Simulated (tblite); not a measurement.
C₆H₁₃NSi: geometry relaxation

System: C₆H₁₃NSi.
Method: GFN2-xTB geometry optimisation, gas phase (tblite 0.8.0).

It belongs to a series of runs on one base structure; here: H on N replaced by C2H5.

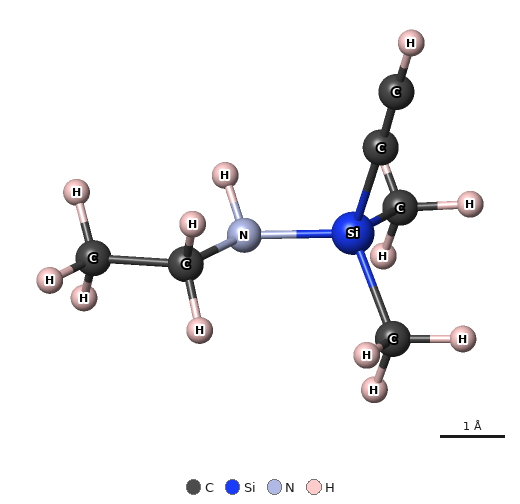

Fig. 1: The starting structure (ball-and-stick view, seen at a tilt). Bond lengths as drawn: C–C 1.20 to 1.53 Å, C–H 1.07 to 1.11 Å, C–N 1.47 Å, C–Si 1.86 to 1.89 Å, H–N 1.03 Å and N–Si 1.70 Å.

Key numbers

| quantity | value |
| --- | --- |
| outcome | converged |
| total energy | −654.5655 eV |
| hardware | 1 CPU thread, shared host |
| wall time | 3.2 s |
| peak memory | 0.18 GiB |

The input
```
{"job": {"kind": "relax", "xc": "GFN2-xTB", "basis": "xTB"}, "charge": 0, "multiplicity": 1}
C     -1.526400     2.535400     1.526300
C     -1.329100     1.485900     0.987800
Si    -0.971600    -0.179300     0.171700
C     -1.780200    -1.551000     1.124700
C     -1.595700    -0.180700    -1.582300
N      0.718000    -0.400400     0.193500
C      1.674700     0.384000    -0.596600
C      3.096700    -0.110300    -0.335300
H     -1.715300     3.473900     1.997700
H     -1.423400    -1.577700     2.171000
H     -1.560500    -2.531600     0.679000
H     -2.870600    -1.441800     1.158700
H     -2.686900    -0.057600    -1.612400
H     -1.145900     0.637100    -2.169400
H     -1.349000    -1.111200    -2.088200
H      1.017400    -0.383400     1.182800
H      1.616600     1.447000    -0.326000
H      1.453600     0.280600    -1.662800
H      3.194600    -1.167400    -0.606600
H      3.808800     0.462100    -0.932400
H      3.365300     0.003400     0.718200
```

The first line tells a small driver script what to run in tblite; the rest is the geometry in Å.

Command:
```bash
OMP_NUM_THREADS=1 python <driver script> task.json out
```

Output
```
step      E/eV     max force
  0    -654.36092    1.449
  1    -654.40938    2.826
  2    -654.43271    1.680
  3    -654.45940    0.392
  4    -654.46720    0.360
  5    -654.49435    0.542
  6    -654.50278    0.344
  7    -654.51044    0.210
  8    -654.51391    0.183
  9    -654.51643    0.136
 10    -654.51788    0.100
 11    -654.51906    0.099
 12    -654.52023    0.105
 13    -654.52157    0.095
 14    -654.52285    0.076
 15    -654.52382    0.074
 16    -654.52449    0.073
 17    -654.52515    0.064
 18    -654.52592    0.070
 19    -654.52679    0.076
 20    -654.52779    0.085
 21    -654.52903    0.093
 22    -654.53064    0.093
 23    -654.53255    0.123
 24    -654.53429    0.100
 25    -654.53547    0.070
 26    -654.53628    0.060
 27    -654.53699    0.063
 28    -654.53759    0.059
 29    -654.53807    0.049
 30    -654.53847    0.046
 31    -654.53884    0.053
 32    -654.53917    0.055
 33    -654.53941    0.035
 34    -654.53959    0.031
 35    -654.53979    0.043
 36    -654.54004    0.055
 37    -654.54041    0.063
 38    -654.54087    0.048
 39    -654.54130    0.044
 40    -654.54173    0.043
 41    -654.54214    0.040
 42    -654.54253    0.039
 43    -654.54290    0.037
 44    -654.54328    0.046
 45    -654.54363    0.042
 46    -654.54392    0.036
 47    -654.54418    0.037
 48    -654.54446    0.036
 49    -654.54480    0.042
 50    -654.54521    0.046
 51    -654.54568    0.048
 52    -654.54614    0.056
 53    -654.54656    0.053
 54    -654.54696    0.048
 55    -654.54746    0.062
 56    -654.54822    0.079
 57    -654.54922    0.096
 58    -654.55017    0.087
 59    -654.55083    0.060
 60    -654.55125    0.056
 61    -654.55159    0.060
 62    -654.55202    0.104
 63    -654.55263    0.097
 64    -654.55365    0.139
 65    -654.55416    0.052
 66    -654.55464    0.043
 67    -654.55511    0.067
 68    -654.55557    0.087
 69    -654.55612    0.077
 70    -654.55668    0.083
 71    -654.55723    0.068
 72    -654.55780    0.063
 73    -654.55853    0.052
 74    -654.55902    0.086
 75    -654.55954    0.039
 76    -654.55982    0.039
 77    -654.56009    0.039
 78    -654.56045    0.046
 79    -654.56096    0.040
 80    -654.56138    0.040
 81    -654.56169    0.041
 82    -654.56197    0.042
 83    -654.56226    0.046
 84    -654.56245    0.040
 85    -654.56257    0.023
 86    -654.56268    0.030
 87    -654.56293    0.044
 88    -654.56325    0.058
 89    -654.56353    0.046
 90    -654.56369    0.025
 91    -654.56380    0.022
 92    -654.56393    0.029
 93    -654.56414    0.041
 94    -654.56440    0.042
 95    -654.56461    0.035
 96    -654.56475    0.031
 97    -654.56488    0.024
 98    -654.56500    0.031
 99    -654.56509    0.025
100    -654.56515    0.018
101    -654.56521    0.020
102    -654.56528    0.021
103    -654.56536    0.020
104    -654.56540    0.014
105    -654.56543    0.010
106    -654.56546    0.017
107    -654.56547    0.017
108    -654.56549    0.008
```

Trajectory as extended XYZ (Å, eV, eV/Å), 10 of the 109 frames kept, from step=0 to step=108
```
21
Properties=species:S:1:pos:R:3:forces:R:3 step=0 energy=-654.36092
C    -1.5264    2.5354    1.5263   -0.2200   1.0560   0.5210
C    -1.3291    1.4859    0.9878   -0.0820  -0.9240  -0.4750
Si   -0.9716   -0.1793    0.1717   -0.3370   1.1870   0.1110
C    -1.7802   -1.5510    1.1247   -0.3550  -0.9760   0.9670
C    -1.5957   -0.1807   -1.5823   -0.3540   0.4270  -1.0100
N     0.7180   -0.4004    0.1935    1.2950   0.2070   0.6160
C     1.6747    0.3840   -0.5966    0.0290  -0.3020   0.4140
C     3.0967   -0.1103   -0.3353    0.1240  -0.1500  -0.0870
H    -1.7153    3.4739    1.9977    0.1240  -0.4350  -0.2150
H    -1.4234   -1.5777    2.1710   -0.2360  -0.0460  -0.5400
H    -1.5605   -2.5316    0.6790   -0.0980   0.3660   0.2040
H    -2.8706   -1.4418    1.1587    0.3870  -0.0090  -0.0220
H    -2.6869   -0.0576   -1.6124    0.4210  -0.0280  -0.0720
H    -1.1459    0.6371   -2.1694   -0.2910  -0.3510   0.2370
H    -1.3490   -1.1112   -2.0882   -0.0530   0.0420   0.0100
H     1.0174   -0.3834    1.1828    0.1550  -0.2180  -0.7620
H     1.6166    1.4470   -0.3260   -0.0440   0.0170  -0.1000
H     1.4536    0.2806   -1.6628   -0.2000  -0.0500   0.1990
H     3.1946   -1.1674   -0.6066   -0.0790   0.2530   0.0960
H     3.8088    0.4621   -0.9324   -0.0910  -0.0470   0.0620
H     3.3653    0.0034    0.7182   -0.0940  -0.0190  -0.1550
21
Properties=species:S:1:pos:R:3:forces:R:3 step=12 energy=-654.52023
C    -1.5505    2.5474    1.5231   -0.0150  -0.0890  -0.0540
C    -1.4191    1.4873    0.9687   -0.0270   0.0610   0.0230
Si   -0.9701   -0.1454    0.1790    0.0010   0.0100  -0.0360
C    -1.7755   -1.5625    1.1553    0.0140   0.0160   0.0070
C    -1.5962   -0.1596   -1.6187    0.0120   0.0060  -0.0230
N     0.7459   -0.3654    0.2449    0.0020  -0.0050  -0.0070
C     1.6810    0.3869   -0.5707   -0.0200  -0.0200   0.0610
C     3.1016   -0.1100   -0.3401    0.0210  -0.0110  -0.0160
H    -1.7023    3.4726    1.9997   -0.0230   0.0370   0.0110
H    -1.4353   -1.5952    2.1858   -0.0040   0.0070  -0.0340
H    -1.5580   -2.5245    0.7001   -0.0130   0.0320   0.0380
H    -2.8539   -1.4368    1.1695    0.0360  -0.0190   0.0110
H    -2.6768   -0.0483   -1.6514    0.0280   0.0050   0.0290
H    -1.1712    0.6432   -2.2133    0.0230   0.0200   0.0510
H    -1.3521   -1.0964   -2.1110    0.0240  -0.0120   0.0110
H     1.1239   -0.4924    1.1760   -0.0340  -0.0450  -0.0810
H     1.6344    1.4630   -0.3436   -0.0080  -0.0080  -0.0180
H     1.3973    0.2524   -1.6187    0.0050   0.0160   0.0780
H     3.1848   -1.1603   -0.6044   -0.0210  -0.0370  -0.0060
H     3.8084    0.4573   -0.9379    0.0090   0.0290  -0.0580
H     3.3747    0.0037    0.7074   -0.0090   0.0070   0.0130
21
Properties=species:S:1:pos:R:3:forces:R:3 step=24 energy=-654.53429
C    -1.6085    2.5597    1.5026   -0.0280   0.0090   0.0110
C    -1.4525    1.5004    0.9551    0.0620  -0.0200   0.0170
Si   -0.9727   -0.1334    0.1889   -0.0200  -0.0850  -0.0490
C    -1.7643   -1.5445    1.1794    0.0060   0.0010   0.0140
C    -1.5614   -0.1406   -1.6165   -0.0250   0.0120  -0.0450
N     0.7332   -0.4060    0.2251   -0.0030   0.0150   0.0240
C     1.6713    0.3798   -0.5489    0.0090   0.0150  -0.0030
C     3.0948   -0.1179   -0.3566    0.0380  -0.0440  -0.0080
H    -1.7845    3.4824    1.9769   -0.0240   0.0270  -0.0090
H    -1.4069   -1.5512    2.2041   -0.0380  -0.0320   0.0020
H    -1.5365   -2.5095    0.7364   -0.0090   0.0250   0.0390
H    -2.8440   -1.4370    1.2046    0.0400   0.0030   0.0140
H    -2.6403   -0.0378   -1.6751   -0.0170   0.0110   0.0140
H    -1.1272    0.6819   -2.1752    0.0100   0.0030  -0.0250
H    -1.2958   -1.0664   -2.1186    0.0350   0.0190   0.0110
H     1.1279   -0.6435    1.1235   -0.0070  -0.0170   0.0400
H     1.6234    1.4443   -0.2810   -0.0190   0.0480   0.0080
H     1.3870    0.2861   -1.5990   -0.0150   0.0380  -0.0220
H     3.1578   -1.1726   -0.6042    0.0090  -0.0780  -0.0450
H     3.7754    0.4351   -0.9976    0.0250   0.0100  -0.0170
H     3.4149    0.0078    0.6756   -0.0280   0.0380   0.0300
21
Properties=species:S:1:pos:R:3:forces:R:3 step=36 energy=-654.54004
C    -1.6423    2.5561    1.4906    0.0000  -0.0080  -0.0100
C    -1.4288    1.4952    0.9652   -0.0260  -0.0030  -0.0020
Si   -0.9703   -0.1433    0.1895    0.0370   0.0410   0.0000
C    -1.7595   -1.5405    1.2008   -0.0030   0.0030  -0.0060
C    -1.5468   -0.1249   -1.6219   -0.0150  -0.0050  -0.0070
N     0.7340   -0.4207    0.2179    0.0340   0.0070   0.0160
C     1.6710    0.3834   -0.5405    0.0080   0.0050  -0.0010
C     3.0948   -0.1292   -0.3721   -0.0180  -0.0100  -0.0030
H    -1.8473    3.4838    1.9453   -0.0050  -0.0150  -0.0110
H    -1.4081   -1.5401    2.2269    0.0020   0.0100   0.0100
H    -1.5342   -2.5110    0.7727   -0.0020  -0.0230  -0.0010
H    -2.8373   -1.4298    1.2242   -0.0250   0.0010   0.0020
H    -2.6254   -0.0308   -1.6907   -0.0320   0.0000   0.0140
H    -1.1151    0.7057   -2.1711    0.0140   0.0110   0.0200
H    -1.2637   -1.0417   -2.1295    0.0130  -0.0120  -0.0130
H     1.1286   -0.6961    1.1062    0.0100   0.0170  -0.0030
H     1.6310    1.4417   -0.2406   -0.0090  -0.0130   0.0060
H     1.3716    0.3267   -1.5900    0.0200   0.0150   0.0070
H     3.1448   -1.1872   -0.6179    0.0000   0.0010  -0.0180
H     3.7732    0.4164   -1.0242   -0.0140  -0.0120   0.0240
H     3.4210    0.0034    0.6585    0.0110  -0.0110  -0.0230
21
Properties=species:S:1:pos:R:3:forces:R:3 step=48 energy=-654.54446
C    -1.6923    2.5383    1.4575    0.0020   0.0090   0.0010
C    -1.4456    1.4732    0.9571   -0.0070   0.0150  -0.0010
Si   -0.9539   -0.1589    0.1939    0.0020  -0.0150  -0.0150
C    -1.7624   -1.5378    1.2189    0.0140   0.0150  -0.0110
C    -1.5355   -0.1174   -1.6162   -0.0050   0.0010  -0.0020
N     0.7534   -0.4170    0.2247    0.0020  -0.0040   0.0150
C     1.6875    0.4000   -0.5238   -0.0060  -0.0120   0.0060
C     3.1015   -0.1504   -0.3976   -0.0130  -0.0070  -0.0060
H    -1.9239    3.4677    1.8929   -0.0160   0.0230   0.0120
H    -1.4192   -1.5114    2.2485   -0.0180  -0.0200  -0.0180
H    -1.5464   -2.5230    0.8180    0.0020   0.0260   0.0080
H    -2.8402   -1.4109    1.2293    0.0270  -0.0160   0.0050
H    -2.6166   -0.0377   -1.6761    0.0000  -0.0090   0.0040
H    -1.1191    0.7407   -2.1353   -0.0040  -0.0160  -0.0080
H    -1.2387   -1.0118   -2.1557    0.0100   0.0090   0.0120
H     1.1540   -0.6947    1.1100   -0.0230   0.0050  -0.0060
H     1.6652    1.4463   -0.1833    0.0330  -0.0090   0.0020
H     1.3745    0.3887   -1.5702   -0.0150  -0.0030   0.0090
H     3.1187   -1.2006   -0.6795   -0.0030   0.0010  -0.0090
H     3.7835    0.3956   -1.0449   -0.0070   0.0130   0.0290
H     3.4467   -0.0619    0.6314    0.0250  -0.0050  -0.0260
21
Properties=species:S:1:pos:R:3:forces:R:3 step=60 energy=-654.55125
C    -1.7832    2.5550    1.4175   -0.0330  -0.0080   0.0040
C    -1.4825    1.4927    0.9406    0.0260  -0.0170   0.0060
Si   -0.9429   -0.1421    0.2077   -0.0070   0.0200  -0.0080
C    -1.7511   -1.5215    1.2348    0.0110   0.0160  -0.0170
C    -1.5183   -0.1112   -1.6066    0.0030   0.0020   0.0100
N     0.7644   -0.4004    0.2621   -0.0080  -0.0070  -0.0120
C     1.7161    0.4058   -0.4730   -0.0050   0.0140  -0.0060
C     3.1127   -0.2039   -0.4522   -0.0120   0.0010  -0.0030
H    -2.0772    3.4766    1.8335    0.0220   0.0020  -0.0050
H    -1.4303   -1.4878    2.2712    0.0030   0.0120  -0.0130
H    -1.5164   -2.5073    0.8472    0.0050   0.0100  -0.0130
H    -2.8300   -1.4086    1.2246    0.0100  -0.0110   0.0000
H    -2.6024   -0.0859   -1.6653    0.0070  -0.0190   0.0000
H    -1.1497    0.7741   -2.1162    0.0100  -0.0090   0.0000
H    -1.1753   -0.9806   -2.1592    0.0060  -0.0020   0.0240
H     1.1465   -0.6921    1.1501    0.0260  -0.0010   0.0200
H     1.7682    1.4289   -0.0716   -0.0040   0.0120   0.0180
H     1.3587    0.4771   -1.5017   -0.0130  -0.0040  -0.0160
H     3.0977   -1.2235   -0.8300   -0.0550   0.0080   0.0040
H     3.7783    0.3876   -1.0764    0.0190  -0.0120   0.0240
H     3.5077   -0.2162    0.5625   -0.0110  -0.0080  -0.0170
21
Properties=species:S:1:pos:R:3:forces:R:3 step=72 energy=-654.55780
C    -1.8803    2.5664    1.3839    0.0220  -0.0200  -0.0060
C    -1.5021    1.5126    0.9436   -0.0260   0.0570   0.0100
Si   -0.9229   -0.1130    0.2263   -0.0180   0.0170   0.0080
C    -1.7293   -1.4999    1.2368    0.0110  -0.0130   0.0110
C    -1.4867   -0.1153   -1.5889    0.0000   0.0100  -0.0300
N     0.7814   -0.3714    0.3001   -0.0200   0.0180   0.0220
C     1.7393    0.4351   -0.4235   -0.0290   0.0160  -0.0010
C     3.0932   -0.2584   -0.5068   -0.0180   0.0190  -0.0230
H    -2.2150    3.4867    1.7716    0.0130  -0.0160   0.0010
H    -1.4273   -1.4569    2.2777   -0.0110  -0.0060   0.0210
H    -1.4621   -2.4785    0.8534   -0.0160  -0.0190  -0.0010
H    -2.8096   -1.4093    1.2046    0.0120  -0.0170   0.0040
H    -2.5694   -0.1554   -1.6528   -0.0100  -0.0440  -0.0020
H    -1.1749    0.7852   -2.1072    0.0480   0.0340   0.0030
H    -1.0849   -0.9651   -2.1311   -0.0120  -0.0230  -0.0040
H     1.1602   -0.6790    1.1849    0.0020   0.0030  -0.0060
H     1.8607    1.4255    0.0406    0.0220  -0.0060   0.0150
H     1.3366    0.5909   -1.4259    0.0300   0.0130  -0.0140
H     2.9863   -1.2286   -0.9853    0.0050  -0.0160   0.0330
H     3.7835    0.3442   -1.0903    0.0290   0.0100  -0.0150
H     3.5143   -0.3989    0.4877   -0.0330  -0.0170  -0.0250
21
Properties=species:S:1:pos:R:3:forces:R:3 step=84 energy=-654.56245
C    -1.9348    2.5876    1.3692    0.0210  -0.0320  -0.0110
C    -1.5417    1.5375    0.9333   -0.0150   0.0000   0.0150
Si   -0.9253   -0.0877    0.2431   -0.0060  -0.0090  -0.0180
C    -1.7121   -1.4978    1.2424    0.0030   0.0040   0.0030
C    -1.4583   -0.1336   -1.5824    0.0030   0.0070  -0.0070
N     0.7820   -0.3077    0.3339    0.0050   0.0060   0.0140
C     1.7574    0.4757   -0.3903    0.0060  -0.0050  -0.0040
C     3.0599   -0.3000   -0.5529   -0.0030  -0.0020  -0.0080
H    -2.2843    3.5046    1.7509    0.0080  -0.0030   0.0000
H    -1.4299   -1.4554    2.2893   -0.0010   0.0060  -0.0020
H    -1.4202   -2.4698    0.8577    0.0010   0.0110   0.0060
H    -2.7938   -1.4333    1.1925    0.0080  -0.0040   0.0120
H    -2.5369   -0.2283   -1.6650    0.0140   0.0030  -0.0130
H    -1.1728    0.7776   -2.0991    0.0010  -0.0060  -0.0130
H    -1.0098   -0.9711   -2.1089   -0.0030   0.0130   0.0110
H     1.1649   -0.6402    1.2076   -0.0230   0.0060   0.0040
H     1.9643    1.4289    0.1195   -0.0150  -0.0030   0.0010
H     1.3367    0.7082   -1.3701    0.0010   0.0060   0.0150
H     2.8815   -1.2253   -1.0950   -0.0080  -0.0020   0.0080
H     3.7895    0.2921   -1.0991   -0.0050   0.0080  -0.0130
H     3.4749   -0.5452    0.4228    0.0080  -0.0040   0.0000
21
Properties=species:S:1:pos:R:3:forces:R:3 step=96 energy=-654.56475
C    -1.9442    2.5851    1.3700    0.0040   0.0040  -0.0070
C    -1.5725    1.5287    0.9313    0.0090   0.0150  -0.0100
Si   -0.9368   -0.0860    0.2362    0.0050   0.0070  -0.0010
C    -1.7016   -1.4969    1.2507    0.0000   0.0030  -0.0020
C    -1.4358   -0.1369   -1.5988    0.0000  -0.0070  -0.0030
N     0.7711   -0.2848    0.3510    0.0000  -0.0050   0.0000
C     1.7572    0.4913   -0.3649   -0.0100   0.0010  -0.0110
C     3.0352   -0.3142   -0.5723    0.0020   0.0100   0.0090
H    -2.2804    3.5076    1.7512    0.0020  -0.0200   0.0030
H    -1.4126   -1.4354    2.2948   -0.0030   0.0020   0.0010
H    -1.3967   -2.4690    0.8779   -0.0020  -0.0020  -0.0030
H    -2.7842   -1.4496    1.2092   -0.0050  -0.0050   0.0010
H    -2.5105   -0.2440   -1.7077   -0.0030   0.0050   0.0020
H    -1.1478    0.7737   -2.1154    0.0040  -0.0010   0.0110
H    -0.9666   -0.9719   -2.1100    0.0040  -0.0040  -0.0080
H     1.1416   -0.6245    1.2263    0.0080   0.0010   0.0200
H     1.9933    1.4254    0.1679   -0.0020  -0.0220  -0.0140
H     1.3318    0.7591   -1.3330   -0.0210   0.0220   0.0070
H     2.8164   -1.2267   -1.1216    0.0030   0.0080   0.0150
H     3.7629    0.2682   -1.1314   -0.0010   0.0000  -0.0090
H     3.4712   -0.5825    0.3880    0.0060  -0.0130  -0.0020
21
Properties=species:S:1:pos:R:3:forces:R:3 step=108 energy=-654.56549
C    -1.9460    2.5834    1.3636   -0.0020  -0.0010   0.0030
C    -1.5724    1.5311    0.9170    0.0010   0.0000   0.0030
Si   -0.9359   -0.0878    0.2335    0.0010  -0.0020   0.0080
C    -1.7002   -1.4953    1.2533   -0.0010   0.0000  -0.0010
C    -1.4254   -0.1410   -1.6038    0.0020  -0.0010   0.0010
N     0.7713   -0.2815    0.3635    0.0010   0.0030   0.0020
C     1.7555    0.4953   -0.3537    0.0050  -0.0010  -0.0010
C     3.0252   -0.3180   -0.5827    0.0000  -0.0020   0.0010
H    -2.2860    3.5002    1.7539    0.0010   0.0010  -0.0030
H    -1.4111   -1.4266    2.2971   -0.0060  -0.0020  -0.0030
H    -1.3906   -2.4682    0.8856   -0.0050   0.0020   0.0020
H    -2.7831   -1.4535    1.2119    0.0020   0.0010  -0.0040
H    -2.4996   -0.2483   -1.7177    0.0010   0.0010   0.0000
H    -1.1363    0.7728   -2.1140    0.0020  -0.0010  -0.0020
H    -0.9523   -0.9724   -2.1173    0.0020  -0.0040   0.0030
H     1.1388   -0.6123    1.2439    0.0000   0.0000  -0.0020
H     2.0058    1.4194    0.1884   -0.0030  -0.0020  -0.0030
H     1.3195    0.7819   -1.3118    0.0030   0.0000   0.0020
H     2.7922   -1.2261   -1.1333    0.0000   0.0060   0.0020
H     3.7507    0.2611   -1.1482   -0.0050   0.0020  -0.0030
H     3.4710   -0.5972    0.3703    0.0020   0.0010  -0.0070
```

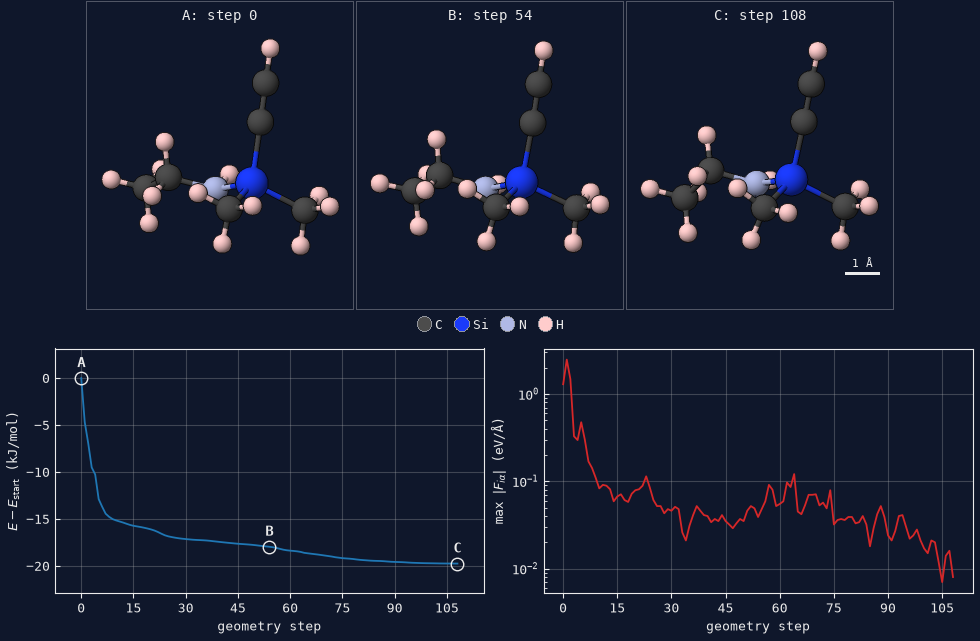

Fig. 2: Frames of the relaxation (ball-and-stick view, seen at a tilt) above the curves, on which the letters mark them (steps are counted from 0).

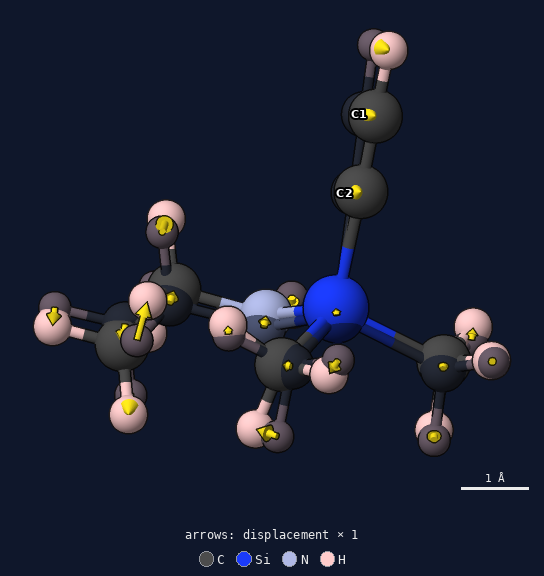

Fig. 3: Start (faint) and end (solid) with the displacements as yellow arrows, at true length (ball-and-stick view, seen at a tilt). The two geometries are laid on each other by the best rigid fit. The atom that moves furthest after the best rigid fit is H21 (0.71 Å). Largest moves by element: H 0.71 Å, C 0.45 Å, N 0.21 Å, Si 0.12 Å. Distances before and after: Si3–C4 1.856 → 1.899 Å, N6–H16 1.034 → 1.010 Å, N6–C7 1.468 → 1.444 Å, C4–H10 1.106 → 1.085 Å. Among the angles that change: Si3–N6–H16 107.3° → 117.6°, C2–Si3–N6 107.3° → 114.0°, C4–Si3–C5 109.7° → 113.2°. After 108 geometry steps the energy has fallen by 19.7 kJ/mol. The largest force component goes from 1.3 to 0.008 eV/Å. (Atoms are counted from 1 in the order of the input.)

Hardware: one thread of Intel Xeon at 2.5 GHz. The machine was shared with other jobs.
